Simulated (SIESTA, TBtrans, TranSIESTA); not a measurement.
# 13 atomic layers of Si(001), Si-terminated, between Fe(100) leads: electron transport, part 3 of 4

Aim: the magnetoresistance of 13 atomic layers of Si(001), Si-terminated, between Fe(100) leads. The current runs along the third cell vector; the first and last atoms are layers of the leads.

SIESTA 5.4.2, TranSIESTA 5.4.2 and TBtrans 5.4.2; LDA, numerical atomic orbitals (SZP), PseudoDojo norm-conserving files converted to PSML; Green functions with half-infinite leads (the session's first sound run).

So far. Step 2 (One principal layer of the lead): SIESTA lists orbital radii in bohr. The longest on the lead's atoms, 6.52 bohr, is 3.45 Å, so two such orbitals overlap up to 6.90 Å; the nearest atoms of layers two apart are 10.11 Å apart. The projectors of the pseudopotentials let the Hamiltonian reach a little farther than the overlap. Step 3 (The junction at zero bias, case parallel): The open region is not held to a fixed charge; it ends 0.0015 electron over neutrality, which is small.

## Step 4: T(E) at 0 V, case parallel

This step: LDA, numerical atomic orbitals (SZP), PseudoDojo norm-conserving files converted to PSML; open system by non-equilibrium Green functions (TBtrans 5.4.2).

With the Hamiltonian fixed, the transmission follows on an energy grid along the real axis; no further self-consistency is needed.

TBT.fdf reads:

```
TS.Voltage 0 eV
%block TBT.k
  8 0 0 0.0
  0 8 0 0.0
  0 0 1 0.0
%endblock TBT.k
%block TBT.Contour.line
  from -1.02 eV to 1.02 eV
  delta 0.04 eV
  method mid-rule
%endblock TBT.Contour.line
TBT.T.Bulk true
TBT.DOS.Gf true
TBT.T.Eig 3
TBT.Elecs.Eta 0.0001 eV
%include DEV.fdf
```

Command:

```console
$ OMP_NUM_THREADS=1 mpirun -n 4 tbtrans TBT.fdf > parallel.tbt0.out
```

The program printed:

```text
[set-up: chosen lines alone; mixer, timer, moment and ruler lines and repeats of a warning are left out throughout]
                           *  WELCOME TO TBtrans  *
reinit: Reading from file TBT.fdf
reinit: System Label: DEV
tbt: Number of transport k-points = 34
tbt: Electronic temperature (reference)             =  300.0000 K
tbt: No applied bias
tbt:           >> Electrodes <<
tbt: >> Left
tbt:   Chemical shift                               =    0.000000 eV
tbt:   Electronic temperature                       =  300.000000 K
tbt:   Electrode self-energy imaginary Eta          =  0.1000E-03 eV
tbt: >> Right
tbt:   Chemical shift                               =    0.000000 eV
tbt:   Electronic temperature                       =  300.000000 K
tbt:   Electrode self-energy imaginary Eta          =  0.1000E-03 eV
ts:              >> TBtrans contour <<
 Left principal cell is perfect!
 Right principal cell is perfect!
Region (23): [A]-device
  [ 13 -- 35 ]
  [ 1 -- 12 ]
  [ 13 -- 18 ]
  [ 36 -- 47 ]
  [ 29 -- 35 ]
Region (4): [TRI] device region
tbt: [memory] sum of electrode and sparse: 14.097 MB
tbt: Estimated file size of DEV.TBT_UP.nc: 3.745 MB
[...]
Currents (ensure entire Fermi function window):
Left -> Right, V [V] / I [A]:  0.00000     V /  0.00000     A
Left -> Right, V [V] / P [W]:  0.00000     V /  0.00000     W
[...]
tbt: Estimated file size of DEV.TBT_DN.nc: 3.745 MB
[...]
Currents (ensure entire Fermi function window):
Left -> Right, V [V] / I [A]:  0.00000     V /  0.00000     A
Left -> Right, V [V] / P [W]:  0.00000     V /  0.00000     W
```

It took 6.3 min on 4 MPI ranks of Arm Neoverse V1, shared host; peak memory 0.28 GiB.

Numbers from this step:

```yaml
transmission_of_spin_up: 0.01186
transmission_of_spin_down: 0.01335
open_channels_spin_up: 4.058
open_channels_spin_down: 1.343
conductance: 0.01456 G₀
conductance_per_area: 7.04e12 S/m²
```

Each spin. Table of transmission by energy, zero at the Fermi level:

| energy (eV) | up | down |
| --- | --- | --- |
| -1.000 | 0.127 | 0.201 |
| -0.960 | 0.154 | 0.187 |
| -0.880 | 0.122 | 0.147 |
| -0.760 | 0.0963 | 0.102 |
| -0.640 | 0.0800 | 0.0779 |
| -0.600 | 0.0823 | 0.0763 |
| -0.520 | 0.0499 | 0.0564 |
| -0.400 | 0.0284 | 0.00900 |
| -0.280 | 0.0209 | 0.00806 |
| -0.160 | 0.0156 | 0.0464 |
| -0.040 | 0.0167 | 0.0193 |
| 0.000 | 0.0119 | 0.0133 |
| 0.040 | 0.00885 | 0.0105 |
| 0.160 | 0.0196 | 0.0188 |
| 0.280 | 0.0131 | 0.0186 |
| 0.400 | 0.0243 | 0.00868 |
| 0.520 | 0.0182 | 0.0161 |
| 0.640 | 0.0329 | 0.00318 |
| 0.680 | 0.0602 | 0.00443 |
| 0.760 | 0.0522 | 0.00757 |
| 0.880 | 0.0779 | 0.0211 |
| 1.000 | 0.187 | 0.149 |

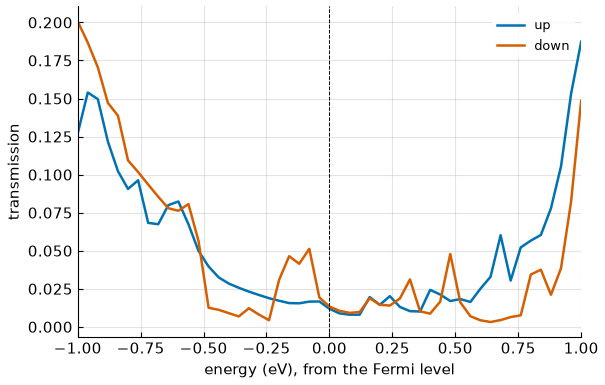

Transmission, plotted against energy.

At the mean Fermi level; k in fractions of b1, b2. Transmission by k, spin up:

| k1 | k2 | weight | t |
| --- | --- | --- | --- |
| -0.375 | 0 | 0.03125 | 0.01801 |
| -0.25 | 0 | 0.03125 | 0.007469 |
| -0.125 | 0 | 0.03125 | 0.02577 |
| 0 | 0 | 0.01562 | 0.1096 |
| 0.5 | 0 | 0.01562 | 0.01893 |
| -0.375 | 0.125 | 0.03125 | 3.02e-4 |
| -0.25 | 0.125 | 0.03125 | 0.002225 |
| -0.125 | 0.125 | 0.03125 | 0.02224 |
| 0 | 0.125 | 0.03125 | 0.02587 |
| 0.125 | 0.125 | 0.03125 | 0.02224 |
| 0.25 | 0.125 | 0.03125 | 0.002225 |
| 0.375 | 0.125 | 0.03125 | 3.02e-4 |
| 0.5 | 0.125 | 0.03125 | 7.37e-5 |
| -0.375 | 0.25 | 0.03125 | 5.18e-4 |
| -0.25 | 0.25 | 0.03125 | 0.001831 |
| -0.125 | 0.25 | 0.03125 | 0.002236 |
| 0 | 0.25 | 0.03125 | 0.007456 |
| 0.125 | 0.25 | 0.03125 | 0.002236 |
| 0.25 | 0.25 | 0.03125 | 0.001831 |
| 0.375 | 0.25 | 0.03125 | 5.18e-4 |
| 0.5 | 0.25 | 0.03125 | 5.80e-4 |
| -0.375 | 0.375 | 0.03125 | 0.05152 |
| -0.25 | 0.375 | 0.03125 | 5.21e-4 |
| -0.125 | 0.375 | 0.03125 | 3.08e-4 |
| 0 | 0.375 | 0.03125 | 0.01816 |
| 0.125 | 0.375 | 0.03125 | 3.08e-4 |
| 0.25 | 0.375 | 0.03125 | 5.21e-4 |
| 0.375 | 0.375 | 0.03125 | 0.05152 |
| 0.5 | 0.375 | 0.03125 | 0.005522 |
| -0.375 | 0.5 | 0.03125 | 0.005621 |
| -0.25 | 0.5 | 0.03125 | 5.72e-4 |
| -0.125 | 0.5 | 0.03125 | 7.33e-5 |
| 0 | 0.5 | 0.01562 | 0.01907 |
| 0.5 | 0.5 | 0.01562 | 0.05395 |

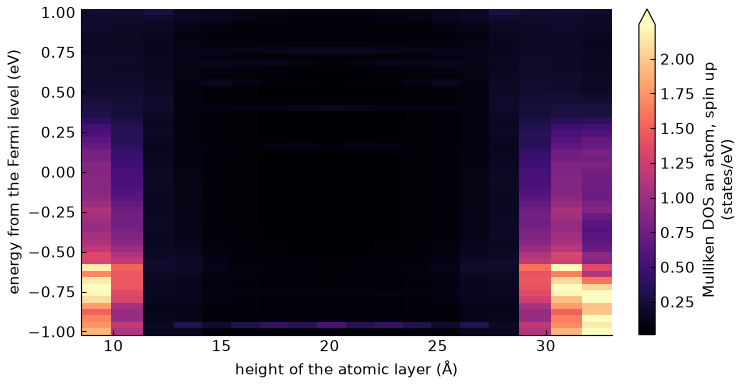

Mulliken DOS an atom, spin up over height of the atomic layer and energy from the Fermi level.

At the mean Fermi level; k in fractions of b1, b2. Transmission by k, spin down:

| k1 | k2 | weight | t |
| --- | --- | --- | --- |
| -0.375 | 0 | 0.03125 | 0.03969 |
| -0.25 | 0 | 0.03125 | 0.0596 |
| -0.125 | 0 | 0.03125 | 0.03711 |
| 0 | 0 | 0.01562 | 0.01513 |
| 0.5 | 0 | 0.01562 | 1.35e-8 |
| -0.375 | 0.125 | 0.03125 | 1.56e-5 |
| -0.25 | 0.125 | 0.03125 | 0.004796 |
| -0.125 | 0.125 | 0.03125 | 0.001483 |
| 0 | 0.125 | 0.03125 | 0.03724 |
| 0.125 | 0.125 | 0.03125 | 0.001483 |
| 0.25 | 0.125 | 0.03125 | 0.004796 |
| 0.375 | 0.125 | 0.03125 | 1.56e-5 |
| 0.5 | 0.125 | 0.03125 | 5.62e-10 |
| -0.375 | 0.25 | 0.03125 | 9.07e-6 |
| -0.25 | 0.25 | 0.03125 | 0.008402 |
| -0.125 | 0.25 | 0.03125 | 0.004797 |
| 0 | 0.25 | 0.03125 | 0.05997 |
| 0.125 | 0.25 | 0.03125 | 0.004797 |
| 0.25 | 0.25 | 0.03125 | 0.008402 |
| 0.375 | 0.25 | 0.03125 | 9.07e-6 |
| 0.5 | 0.25 | 0.03125 | 3.17e-9 |
| -0.375 | 0.375 | 0.03125 | 0.05197 |
| -0.25 | 0.375 | 0.03125 | 8.93e-6 |
| -0.125 | 0.375 | 0.03125 | 1.73e-5 |
| 0 | 0.375 | 0.03125 | 0.03921 |
| 0.125 | 0.375 | 0.03125 | 1.73e-5 |
| 0.25 | 0.375 | 0.03125 | 8.93e-6 |
| 0.375 | 0.375 | 0.03125 | 0.05197 |
| 0.5 | 0.375 | 0.03125 | 9.40e-9 |
| -0.375 | 0.5 | 0.03125 | 8.50e-9 |
| -0.25 | 0.5 | 0.03125 | 2.77e-9 |
| -0.125 | 0.5 | 0.03125 | 4.62e-10 |
| 0 | 0.5 | 0.01562 | 1.25e-8 |
| 0.5 | 0.5 | 0.01562 | 0.007324 |

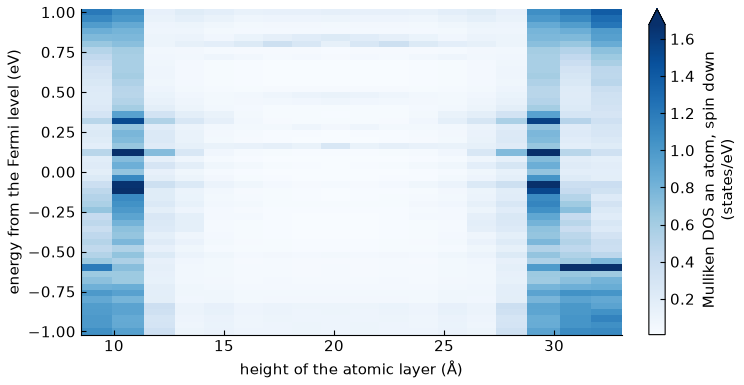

Mulliken DOS an atom, spin down over height of the atomic layer and energy from the Fermi level.

Each spin. Table of open channels of the lead by energy, zero at the Fermi level:

| energy (eV) | up | down |
| --- | --- | --- |
| -1.000 | 5.33 | 5.04 |
| -0.880 | 4.98 | 4.98 |
| -0.760 | 5.88 | 4.23 |
| -0.640 | 5.15 | 3.67 |
| -0.520 | 4.96 | 2.53 |
| -0.400 | 4.28 | 2.15 |
| -0.280 | 4.21 | 1.84 |
| -0.160 | 4.56 | 1.59 |
| -0.040 | 4.18 | 1.34 |
| 0.000 | 4.06 | 1.34 |
| 0.040 | 4.30 | 1.34 |
| 0.160 | 3.81 | 1.56 |
| 0.280 | 2.95 | 2.06 |
| 0.400 | 2.51 | 2.31 |
| 0.520 | 2.17 | 2.43 |
| 0.640 | 2.17 | 2.85 |
| 0.760 | 2.23 | 3.87 |
| 0.880 | 2.23 | 4.43 |
| 1.000 | 2.36 | 5.37 |

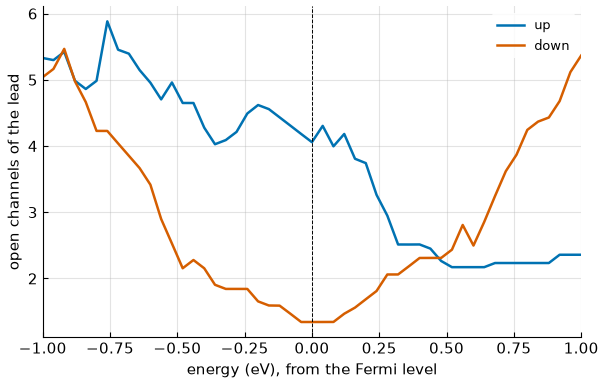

Open channels of the lead, plotted against energy.

Each spin; device region. Density of states against energy, zero at the Fermi level; read off at these points; values in states/eV:

| energy (eV) | up | down |
| --- | --- | --- |
| -1.000 | 18.0 | 12.1 |
| -0.960 | 20.0 | 11.3 |
| -0.880 | 14.7 | 11.6 |
| -0.760 | 21.6 | 10.9 |
| -0.640 | 15.9 | 7.17 |
| -0.600 | 19.1 | 21.5 |
| -0.520 | 12.7 | 6.96 |
| -0.400 | 9.52 | 5.92 |
| -0.280 | 9.43 | 6.84 |
| -0.160 | 8.33 | 7.81 |
| -0.040 | 7.91 | 6.32 |
| 0.000 | 7.67 | 4.36 |
| 0.040 | 7.76 | 5.86 |
| 0.160 | 6.71 | 5.87 |
| 0.280 | 5.01 | 5.30 |
| 0.400 | 4.17 | 4.86 |
| 0.520 | 2.77 | 4.22 |
| 0.640 | 2.85 | 4.90 |
| 0.760 | 3.32 | 6.37 |
| 0.880 | 2.73 | 9.21 |
| 1.000 | 4.00 | 14.0 |

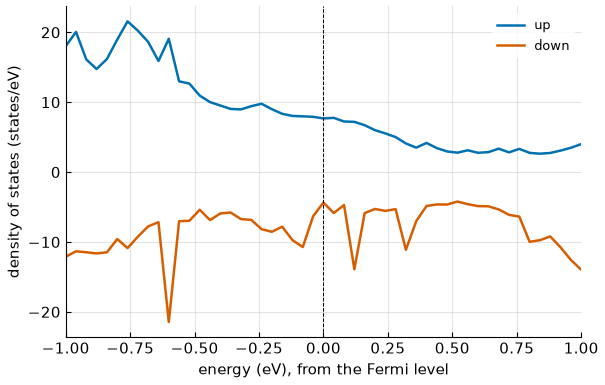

Density of states, plotted against energy. Down spins are drawn negative.

The eigenchannel transmission by energy, zero at the Fermi level:

| energy (eV) | channel 1 up | channel 2 up | channel 3 up | channel 1 down | channel 2 down | channel 3 down |
| --- | --- | --- | --- | --- | --- | --- |
| -1.000 | 0.0993 | 0.0175 | 0.0102 | 0.165 | 0.0356 | 3.7e-5 |
| -0.800 | 0.0694 | 0.0138 | 0.00735 | 0.0966 | 0.0127 | 6.0e-5 |
| -0.600 | 0.0729 | 0.00627 | 0.00314 | 0.0735 | 0.00268 | 5.5e-5 |
| -0.400 | 0.0239 | 0.00338 | 0.00120 | 0.00783 | 0.00114 | 2.3e-5 |
| -0.200 | 0.0153 | 0.00136 | 4.7e-4 | 0.0304 | 4.2e-4 | 1.5e-5 |
| 0.000 | 0.0108 | 8.9e-4 | 1.9e-4 | 0.0131 | 1.6e-4 | 4.4e-5 |
| 0.200 | 0.0131 | 0.00125 | 1.3e-4 | 0.0145 | 4.3e-5 | 1.1e-6 |
| 0.400 | 0.0225 | 0.00171 | 7.2e-5 | 0.00857 | 8.7e-5 | 2.9e-5 |
| 0.600 | 0.0216 | 0.00340 | 6.3e-5 | 0.00419 | 7.6e-5 | 2.2e-5 |
| 0.800 | 0.0507 | 0.00584 | 1.3e-4 | 0.0338 | 4.8e-4 | 7.6e-5 |
| 1.000 | 0.150 | 0.0359 | 0.00152 | 0.144 | 0.00306 | 0.00128 |

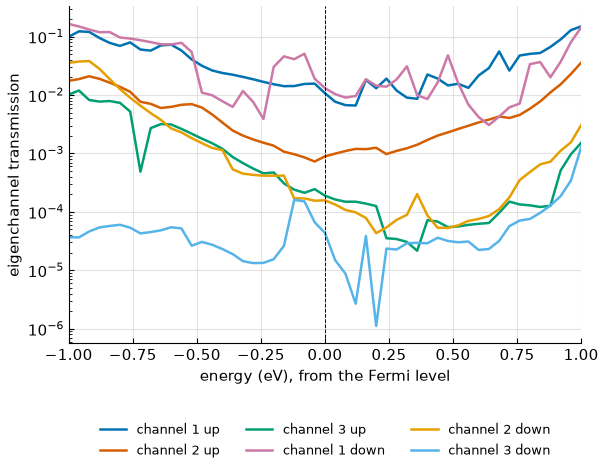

Eigenchannel transmission against energy.

The conductance is 0.0146 G0. That is a thermal mean; T at the Fermi level itself gives 0.0126 G0. The largest eigenchannels at the Fermi level pass 0.013, 0.011 and 8.9e-4 (means over the transverse mesh). By hand: With G0 = 2e²/h = 77.48 µS, G = 0.0146 × 77.48 µS = 1.13 µS, a resistance of 886 kΩ a cell. Per area that is a resistance of 0.142 Ω µm². The largest transmission for spin up lies at normal incidence, 0.11. The largest transmission for spin down lies at k = (0.00, 0.25), 0.060.

## Step 5: The second electrode, moments turned, case antiparallel

This step: LDA, numerical atomic orbitals (SZP), PseudoDojo norm-conserving files converted to PSML; periodic bulk run (SIESTA 5.4.2).

System of this step: principal layer of the right lead, moments turned. The cell holds 12 atoms: 12 Fe. Its edges and angles: a = 4.002 Å, b = 4.002 Å, c = 8.490 Å, α = 90.0°, β = 90.0°, γ = 90.0°. The structure's axis is c.

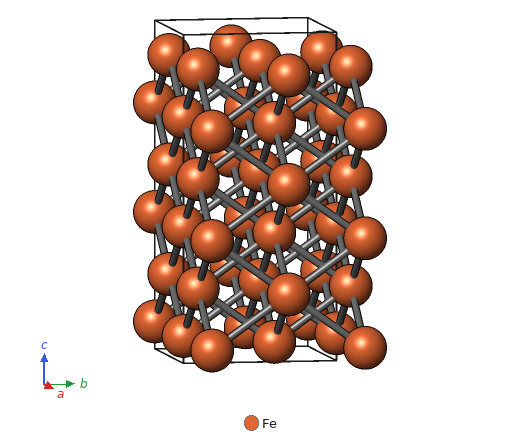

The cell of this step (iron orange). 2×1×1 cells are drawn. Some periodic images of atoms are drawn too.

With opposed moments the two leads differ, so the upper one needs an electrode run of its own, started with the moments turned.

ELECR.fdf reads:

```
SystemLabel ELECR
NumberOfAtoms 12
NumberOfSpecies 2
%block ChemicalSpeciesLabel
  1 26 Fe
  2 14 Si
%endblock ChemicalSpeciesLabel
LatticeConstant 1.0 Ang
%block LatticeVectors
  4.002224 0.000000 0.000000
  0.000000 4.002224 0.000000
  0.000000 0.000000 8.490000
%endblock LatticeVectors
AtomicCoordinatesFormat Ang
%block AtomicCoordinatesAndAtomicSpecies
  0.000000 0.000000 0.707500 1
  2.001112 2.001112 0.707500 1
  2.001112 0.000000 2.122500 1
  0.000000 2.001112 2.122500 1
  0.000000 0.000000 3.537500 1
  2.001112 2.001112 3.537500 1
  2.001112 0.000000 4.952500 1
  0.000000 2.001112 4.952500 1
  0.000000 0.000000 6.367500 1
  2.001112 2.001112 6.367500 1
  2.001112 0.000000 7.782500 1
  0.000000 2.001112 7.782500 1
%endblock AtomicCoordinatesAndAtomicSpecies
%block DM.InitSpin
  1 -2.50
  2 -2.50
  3 -2.50
  4 -2.50
  5 -2.50
  6 -2.50
  7 -2.50
  8 -2.50
  9 -2.50
  10 -2.50
  11 -2.50
  12 -2.50
%endblock DM.InitSpin
XC.Functional LDA
XC.Authors PW92
PAO.BasisSize SZP
PAO.EnergyShift 0.01 Ry
PAO.SplitNorm 0.15
Mesh.Cutoff 300 Ry
ElectronicTemperature 300 K
Spin polarized
MaxSCFIterations 200
SCF.MustConverge true
SCF.DM.Tolerance 0.0001
SCF.H.Tolerance 0.001 eV
SCF.Mixer.Method Pulay
SCF.Mixer.Weight 0.05
SCF.Mixer.History 10
WriteMullikenPop 1
%block kgrid.MonkhorstPack
  6 0 0 0.0
  0 6 0 0.0
  0 0 12 0.0
%endblock kgrid.MonkhorstPack
Diag.ParallelOverK true
TS.HS.Save true
TS.DE.Save true
```

Command:

```console
$ OMP_NUM_THREADS=1 mpirun -n 4 siesta ELECR.fdf > antiparallel.lead2.out
```

The program printed:

```text
[set-up: chosen lines alone; mixer, timer, moment and ruler lines and repeats of a warning are left out throughout]
                           *  WELCOME TO SIESTA  *
reinit: Reading from file ELECR.fdf
reinit: System Label: ELECR
Semicore shell(s) with  8 electrons included in the valence for Fe
# WARNING: This information might be incomplete!
siesta: System type = bulk
initatomlists: Number of atoms, orbitals, and projectors:     12   156   216
redata: Spin configuration                          = collinear
redata: Mesh Cutoff                                 =   300.0000 Ry
redata: Max. number of SCF Iter                     =      200
Total number of electrons:   192.000000
siesta: k-grid: Number of k-points = 240
Attempting to read DM from file... Failed...
InitMesh: MESH = 48 x 48 x 90 = 207360
InitMesh: Mesh cutoff (required, used) =   300.000   310.579 Ry
[...]
iscf     Eharris(eV)        E_KS(eV)     FreeEng(eV)     dDmax    Ef(eV) dHmax(eV)
   scf:    1   -40806.938077   -40867.228611   -40867.249603  0.892436 -2.426901  6.960410
   scf:    2   -40871.279369   -40869.283731   -40869.305394  0.015385 -2.649530  6.248592
   scf:    3   -40880.724214   -40877.762590   -40877.790825  0.115674 -4.573122  0.364078
   scf:    4   -40877.848478   -40877.817742   -40877.845313  0.006258 -4.458700  0.126141
   scf:    5   -40877.887997   -40877.854292   -40877.878682  0.013098 -4.366631  0.210946
   scf:    6   -40877.861074   -40877.857735   -40877.881958  0.000575 -4.373612  0.174552
   scf:    7   -40877.871518   -40877.867502   -40877.891647  0.003557 -4.425974  0.019985
   scf:    8   -40877.867088   -40877.867305   -40877.891555  0.000572 -4.422663  0.008174
   scf:    9   -40877.868154   -40877.867714   -40877.891779  0.000712 -4.419264  0.006958
   scf:   10   -40877.868104   -40877.867900   -40877.891835  0.000553 -4.416265  0.007622
   scf:   11   -40877.868057   -40877.867971   -40877.891778  0.000574 -4.412603  0.014798
   scf:   12   -40877.867874   -40877.867926   -40877.891849  0.000570 -4.417502  0.001415
   scf:   13   -40877.867915   -40877.867921   -40877.891849  0.000029 -4.417934  0.000384
SCF Convergence by DM+H criterion
max |DM_out - DM_in|         :     0.0000286142
max |H_out - H_in|      (eV) :     0.0003836321
SCF cycle converged after 13 iterations
[...]
siesta: E_KS(eV) =           -40877.8679
[...]
Max    0.000000    constrained
[...]
siesta: Final energy (eV):
siesta:  Band Struct. =   -6903.850997
siesta:       Kinetic =   18905.332586
siesta:       Hartree =   10071.047358
siesta:         Edftu =       0.000000
siesta:       Eso     =       0.000000
siesta:    Ext. field =       0.000000
siesta:         Exch. =   -5308.667471
siesta:         Corr. =    -443.496560
siesta:     Bulk bias =       0.000000
siesta:   Exch.-corr. =   -5752.164031
siesta:  Ion-electron =  -40140.818307
siesta:       Ion-ion =  -23961.265527
siesta:       Ekinion =       0.000000
siesta: D3 dispersion =       0.000000
siesta:         Total =  -40877.867921
siesta:         Fermi =      -4.417934
[...]
WARNING: BASIS_ENTHALPY and BASIS_HARRIS_ENTHALPY files are deprecated. They will be removed in future releases.
[...]
Mulliken Atomic Populations:
Atom #   charge [q] valence [e]      Sz [e]  Species
     1     0.000000   16.000000   -2.106600  Fe
     2     0.000000   16.000000   -2.106600  Fe
     3     0.000000   16.000000   -2.106600  Fe
     4     0.000000   16.000000   -2.106600  Fe
     5     0.000000   16.000000   -2.106600  Fe
     6     0.000000   16.000000   -2.106600  Fe
     7    -0.000000   16.000000   -2.106600  Fe
     8    -0.000000   16.000000   -2.106600  Fe
     9    -0.000000   16.000000   -2.106600  Fe
    10    -0.000000   16.000000   -2.106600  Fe
    11    -0.000000   16.000000   -2.106600  Fe
    12    -0.000000   16.000000   -2.106600  Fe
-------------------------------------------
 Total    -0.000000              -25.279204
[...]
Job completed
Job completed
```

The job ended after 52 s (4 MPI ranks; peak memory 0.83 GiB).

This step gave:

```yaml
orbitals: 156
```

(Part 3 of 4 ends here.)

[Logs are printed without paths, hosts, clocks, repeated set-up lines and the standing remarks that a program may print on its own settings, such as how far it seeks lower states.]

[Hosts, paths, dates, database ids (printed as entryN), source tags and the programs' standing remarks are cut or masked in the printed files.]

[The hand estimate by Mott's formula is printed only where it lies within 25 % of the full integral.]
